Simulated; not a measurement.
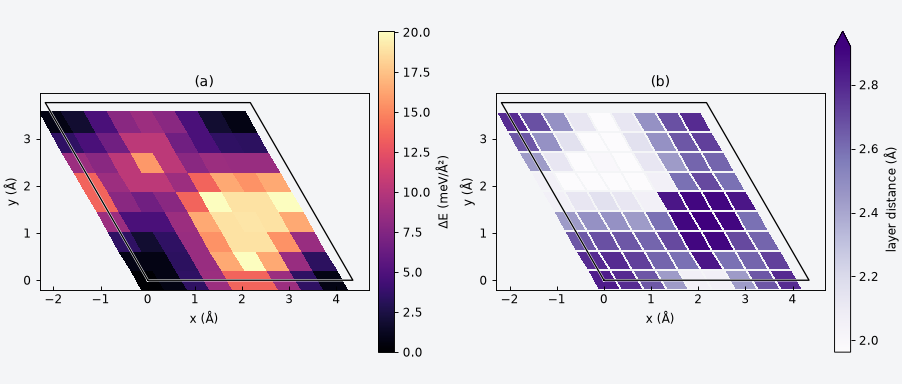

A bilayer of two GaSb sheets of the honeycomb type (4 atoms in the cell). 
- The upper layer of a bilayer is slid over the lower one; relaxed at each slide: the heights of all atoms; the origin of the map has Sb4 above Ga1.
- Places are given modulo a cell vector. The map is drawn in real space over the plane of the slide.
- The scan uses a 9 × 9 grid; 19 points were computed and 62 follow by symmetry.
- Energies are in meV/Å², from the lowest grid point.
- The relaxed layer distance jumps between some neighbouring points.
- The calculation used an electronic-structure code, DFT PBE+D3(BJ), scalar-relativistic, plane waves, PAW. Settings: cutoff 420 eV, k-mesh 6×6×1, gaussian smearing 0.05 eV, no spin polarisation.

Panel (a) is the energy and panel (b) the computed layer distance on the same grid.

In the figure: one coloured cell a grid point, the outline of one cell of the plane.

Question: How does the layer distance vary over the map, and what is it at the lowest grid point?

Answer: It runs from 1.96 Å at (2/9, 5/9) of the cell vectors to 2.92 Å at (6/9, 3/9) of the cell vectors. At the lowest grid point, (0/9, 0/9) of the cell vectors, it is 2.83 Å.

PAW datasets: the set soft_1.

Cost: the run behind this (4 atoms in its input) took 33 min of wall time on one thread of Arm Neoverse V2. Command: `dft run input.yaml --threads 1 --pin off --max-ram 3072MiB --backend cpu --events-out ev --progress --plain --runs-dir out`. The host was shared, and the program was a development build.
